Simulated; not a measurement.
# Simulated scanning tunnelling microscopy of Al(511)

Constant-current images of Al(511), simulated with PBE, 22 × 8 k-points in the plane, at a sample bias of −2 V and +2 V. Heights count from the topmost atom.

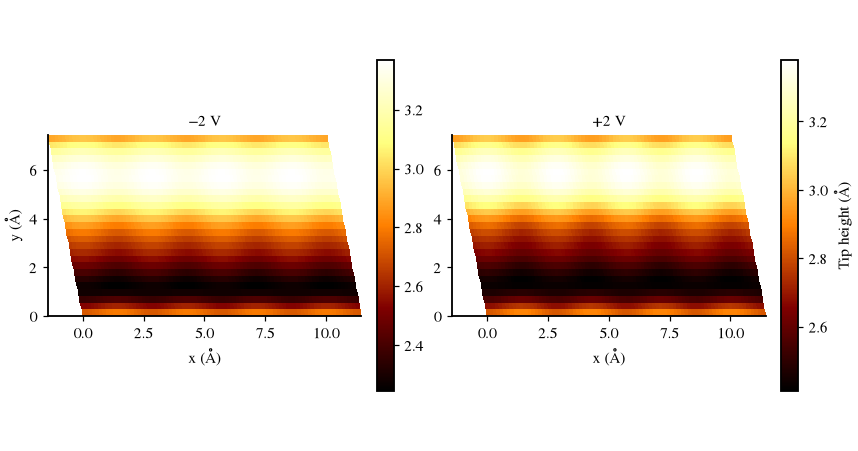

At −2 V, where electrons tunnel out of filled states of the sample, the tip stands highest along rows of Al atoms, the edges of this face's steps, and its height varies by 1.12 Å. At +2 V, where electrons tunnel into empty states of the sample, the tip stands highest along rows of Al atoms, the edges of this face's steps, and its height varies by 0.97 Å. Both polarities show the maximum at the same kind of site. The images rest on the density of states at the tip's centre (Tersoff–Hamann), without a real tip's shape or forces.

Run time: 48 s on 2 threads of AMD EPYC 9R45 (Zen 5), shared host (SCF and DOS, PBE, Al, 11 atoms, k-mesh 22×8×1, cutoff 420 eV).
